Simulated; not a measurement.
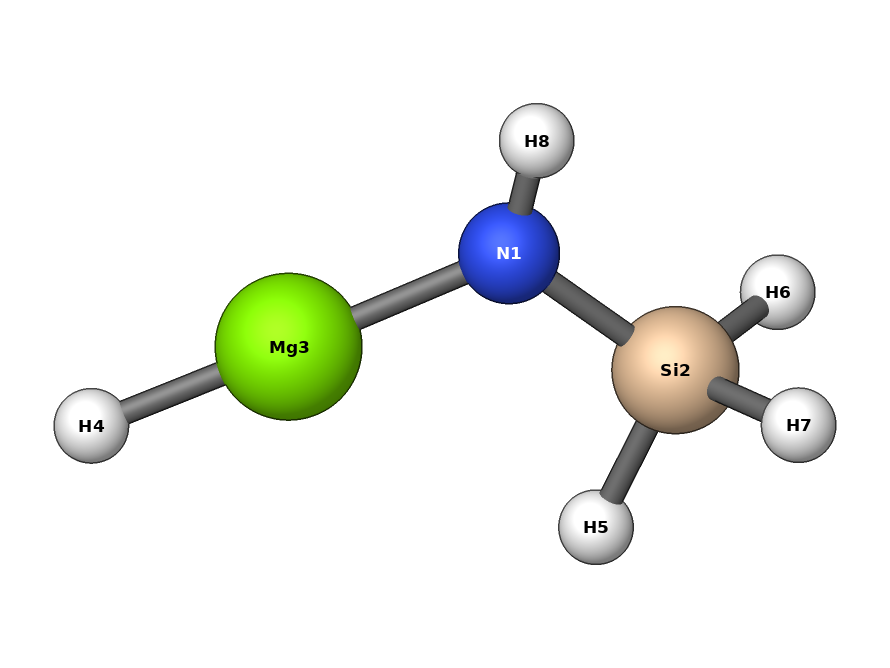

The questions are on Mulliken charges. The computed structure is the end point of a PBE0-D4/def2-TZVP optimisation. No frequency run is at hand to confirm it as a minimum. Properties computed with RKS PBE0-D4/def2-TZVP.

Give the Mulliken charges atom by atom.

```
atom  value (e)
  N1      −0.76
 Si2       0.25
 Mg3       0.57
  H4      −0.12
  H5      −0.07
  H6      −0.05
  H7      −0.05
  H8       0.22
```

Mulliken values depend strongly on the basis set and can even reverse the polarity of a bond.

Time and hardware: the PBE0-D4/def2-TZVP run behind this (8 atoms in its input) took 9 s of wall time on 2 threads of AMD EPYC 9R45. The host was shared, so the time is rough. The program was a development build.
